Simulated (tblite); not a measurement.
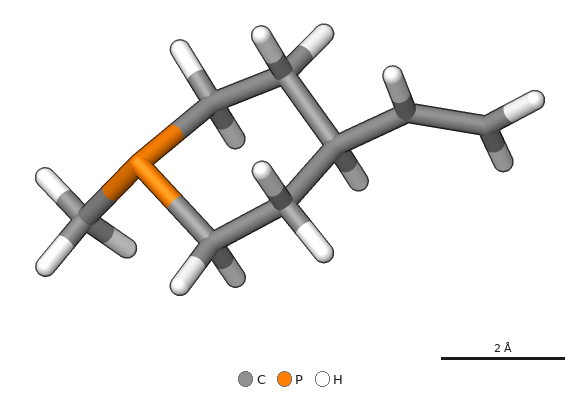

Starting structure of C8H15P. A stick model, seen at a tilt.

Method: tblite, GFN2-xTB geometry optimisation, gas phase.

```xyz
24

C     3.5710    0.8243   -0.4258
C     2.5436    0.4999    0.3747
C     1.1428    0.2448   -0.0832
C     0.7277   -1.2001    0.2177
C    -0.6769   -1.5519   -0.2659
P    -1.9474   -0.5180    0.5814
C    -3.3447   -0.6645   -0.5883
C    -1.2568    1.1301    0.0921
C     0.1880    1.2738    0.5627
H     3.4222    0.9407   -1.4913
H     4.5558    0.9903   -0.0278
H     2.7366    0.3903    1.4534
H     1.0846    0.3872   -1.1661
H     0.8046   -1.3965    1.3038
H     1.4371   -1.8828   -0.2525
H    -0.8919   -2.6059   -0.0691
H    -0.7249   -1.3960   -1.3543
H    -4.1408    0.0301   -0.3171
H    -3.0445   -0.4591   -1.6100
H    -3.7583   -1.6763   -0.5421
H    -1.3101    1.2534   -0.9961
H    -1.8826    1.9167    0.5303
H     0.5285    2.2983    0.3226
H     0.2245    1.1909    1.6558
```

**What does the optimiser find from here?**

The energy falls by 1.92 kcal/mol in 34 geometry steps. The atom that moves furthest after the best rigid fit is H14 (0.083 Å). By element the largest moves are H 0.083 Å, P 0.047 Å, C 0.028 Å. Some distances before and after: P6–C7 1.828 → 1.851 Å, C1–C2 1.342 → 1.319 Å, C2–H12 1.101 → 1.083 Å, C5–P6 1.844 → 1.860 Å. Bond angles that change, for instance: H14–C4–H15 105.5° → 107.7°, C5–P6–C8 96.9° → 94.7°, H10–C1–H11 118.3° → 116.1°.

Step by step:

```csv
step,"E − E(0), kcal/mol"
0,0.00
1,-0.90
2,-1.26
3,-1.38
4,-1.50
5,-1.56
6,-1.65
7,-1.71
8,-1.75
9,-1.78
10,-1.81
11,-1.83
13,-1.87
14,-1.88
15,-1.89
16,-1.89
18,-1.90
19,-1.90
20,-1.90
21,-1.91
23,-1.91
24,-1.91
25,-1.91
26,-1.91
28,-1.91
29,-1.91
30,-1.91
31,-1.92
33,-1.92
34,-1.92
```

Final geometry:

```xyz
24

C     3.5426    0.8226   -0.4257
C     2.5354    0.4966    0.3617
C     1.1298    0.2510   -0.0987
C     0.7255   -1.1911    0.2338
C    -0.6696   -1.5328   -0.2778
P    -1.9411   -0.5211    0.6284
C    -3.3317   -0.6625   -0.5851
C    -1.2508    1.1176    0.0806
C     0.1871    1.2615    0.5675
H     3.4190    0.9391   -1.4905
H     4.5358    0.9879   -0.0432
H     2.6911    0.3866    1.4275
H     1.0794    0.3877   -1.1850
H     0.7570   -1.3303    1.3177
H     1.4572   -1.8722   -0.2110
H    -0.8816   -2.5907   -0.1001
H    -0.7405   -1.3459   -1.3539
H    -4.1164    0.0377   -0.3048
H    -3.0024   -0.4513   -1.6015
H    -3.7388   -1.6708   -0.5380
H    -1.2967    1.1979   -1.0102
H    -1.8685    1.9121    0.5081
H     0.5485    2.2719    0.3541
H     0.2179    1.1183    1.6511
```

The end point in the same view:

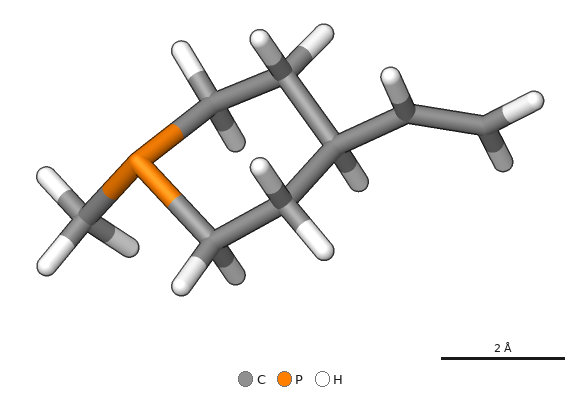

Cost: the GFN2-xTB geometry optimisation behind this (24 atoms in its input) took 0.3 s of wall time on one thread of Intel Xeon Platinum 8488C, with a peak memory of 0.18 GiB. The host was shared, so the time is rough.
